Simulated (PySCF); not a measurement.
# NMR shielding calculation, with input and output: C5H7ClO

The run: NMR shielding calculation of C5H7ClO. Method and program: GIAO LC-wPBE/pcSseg-1 NMR shielding, non-relativistic, gas phase (PySCF 2.14.0).

The geometry comes from this level: GFN1-xTB. Figures and captions count atoms from 1; the log counts them from 0 in places.

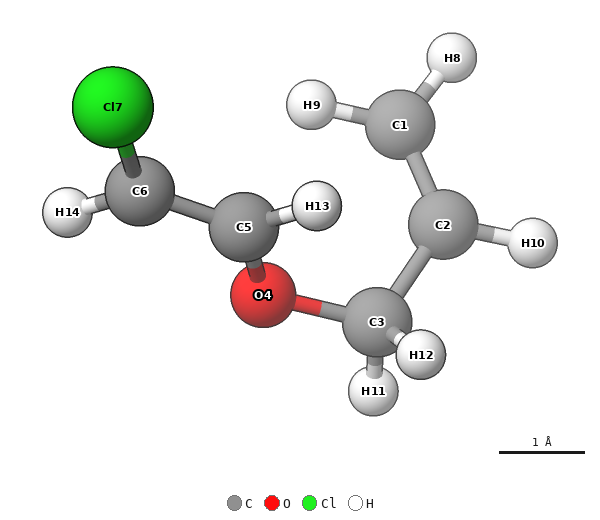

Figure 1. The structure as given in the input (ball-and-stick view, seen at a tilt; atoms are numbered from 1 in the order of the input).

Input
```
{"job": {"xc": "LC-wPBE", "basis": "pcSseg-1", "kind": "nmr", "pop": false}, "charge": 0, "multiplicity": 1}
C     -1.355599     1.181415     0.637558
C     -1.721096    -0.033564     0.266324
C     -0.787340    -1.206353     0.108162
O      0.577712    -0.871534     0.273580
C      1.176552    -0.157000    -0.722104
C      2.422138     0.280563    -0.577253
Cl     3.210267     1.163361    -1.831243
H     -2.072497     1.984423     0.740021
H     -0.327350     1.435721     0.856604
H     -2.760657    -0.269949     0.057678
H     -1.007754    -1.954356     0.880253
H     -0.950394    -1.677443    -0.874361
H      0.594111     0.016023    -1.625442
H      3.001228     0.108221     0.319025
```

The first line tells a small driver script what to run in PySCF; the rest is the geometry in Å.

Run on 1 CPU thread, shared host.

Launch command:
```bash
OMP_NUM_THREADS=1 python <driver script> task.json out
```

Output
```
coarse grid: 12480 points
cycle   1  E = -729.5971673269  dE =  1.217e+00  |g| = 5.981e-01  |ddm| = 3.317e+00
cycle   2  E = -729.6171014015  dE = -1.993e-02  |g| = 5.938e-01  |ddm| = 7.933e-01
cycle   3  E = -729.6763225396  dE = -5.922e-02  |g| = 7.601e-02  |ddm| = 3.742e-01
cycle   4  E = -729.6774612193  dE = -1.139e-03  |g| = 2.834e-02  |ddm| = 8.580e-02
cycle   5  E = -729.6776645148  dE = -2.033e-04  |g| = 6.371e-03  |ddm| = 3.544e-02
cycle   6  E = -729.6776769386  dE = -1.242e-05  |g| = 1.985e-03  |ddm| = 1.053e-02
cycle   7  E = -729.6776781840  dE = -1.245e-06  |g| = 8.366e-04  |ddm| = 3.303e-03
final grid: 116600 points
cycle   8  E = -729.7486430192  dE = -5.463e-05  |g| = 6.039e-03  |ddm| = 2.402e-02
cycle   9  E = -729.7486440732  dE = -1.054e-06  |g| = 5.517e-03  |ddm| = 6.287e-03
cycle  10  E = -729.7486491976  dE = -5.124e-06  |g| = 8.053e-04  |ddm| = 3.154e-03
cycle  11  E = -729.7486493047  dE = -1.071e-07  |g| = 1.852e-04  |ddm| = 6.052e-04
cycle  12  E = -729.7486493998  dE = -9.519e-08  |g| = 6.096e-05  |ddm| = 2.498e-04
cycle  13  E = -729.7486493144  dE =  8.542e-08  |g| = 1.797e-05  |ddm| = 7.891e-05
cycle  14  E = -729.7486494009  dE = -8.644e-08  |g| = 5.853e-06  |ddm| = 2.707e-05
cycle  15  E = -729.7486494009  dE = -1.933e-11  |g| = 1.188e-06  |ddm| = 1.419e-05
```

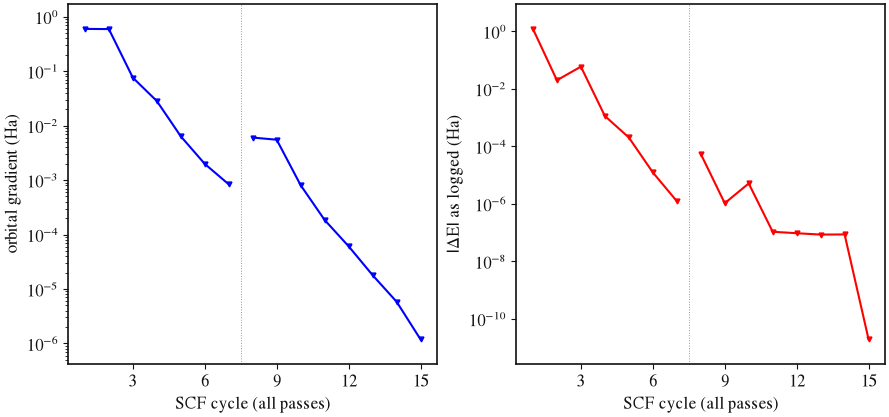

Figure 2. Convergence of the self-consistent field: orbital gradient and size of the energy change against the SCF cycle. The dotted line marks the change from a coarse to the final integration grid. The first 7 cycles use a coarse grid, the final grid takes over at cycle 8, and the field converges after 15 cycles in all.

```
converged SCF energy = -729.7486494009

GIAO shielding tensors (ppm)
atom      isotropic    diamagn.    paramagn.     s11        s22        s33       span
  0 C       62.202     255.027    -192.824    -60.342     64.945    182.004    242.346
  1 C       44.306     259.436    -215.130    -79.469     59.990    152.398    231.867
  2 C      117.052     243.409    -126.357     94.658     96.943    159.556     64.897
  3 O      244.890     398.030    -153.140    154.321    288.458    291.891    137.570
  4 C       26.562     254.511    -227.949    -78.614     66.286     92.015    170.629
  5 C       77.377     252.314    -174.937    -17.667    114.134    135.665    153.332
  6 Cl     856.088    1144.975    -288.887    714.605    798.843   1054.817    340.213
  7 H       25.889      28.975      -3.086     23.497     25.351     28.818      5.321
  8 H       25.739      32.597      -6.858     22.523     24.939     29.756      7.233
  9 H       25.711      30.302      -4.591     24.388     25.452     27.293      2.905
 10 H       27.097      28.676      -1.579     22.845     26.174     32.270      9.426
 11 H       27.544      29.912      -2.367     23.284     27.069     32.280      8.997
 12 H       25.146      31.433      -6.287     22.008     23.219     30.213      8.205
 13 H       25.756      29.945      -4.189     21.481     27.246     28.540      7.060
```

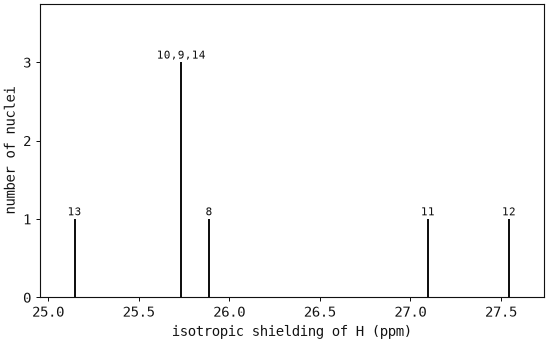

Figure 3. Isotropic shieldings of the hydrogen nuclei in this fixed geometry, labelled by atom number; shielding grows to the right, so chemical shift grows to the left. The least shielded is H13 (25.1 ppm), the most shielded H12 (27.5 ppm).

Results in brief

| quantity | value |
| --- | --- |
| outcome | converged |
| total energy | −729.748649 hartree |
| HOMO | −9.14 eV |
| LUMO | 2.45 eV |
| dipole moment | 2.77 D |
| isotropic shielding, C | 26.6 to 117.1 ppm |
| isotropic shielding, O | 244.9 ppm |
| isotropic shielding, Cl | 856.1 ppm |
| isotropic shielding, H | 25.1 to 27.5 ppm |
| wall time | 32 s |
| peak memory | 0.78 GiB |

Hardware used: one thread of Arm Neoverse V1. The machine was shared with other jobs.
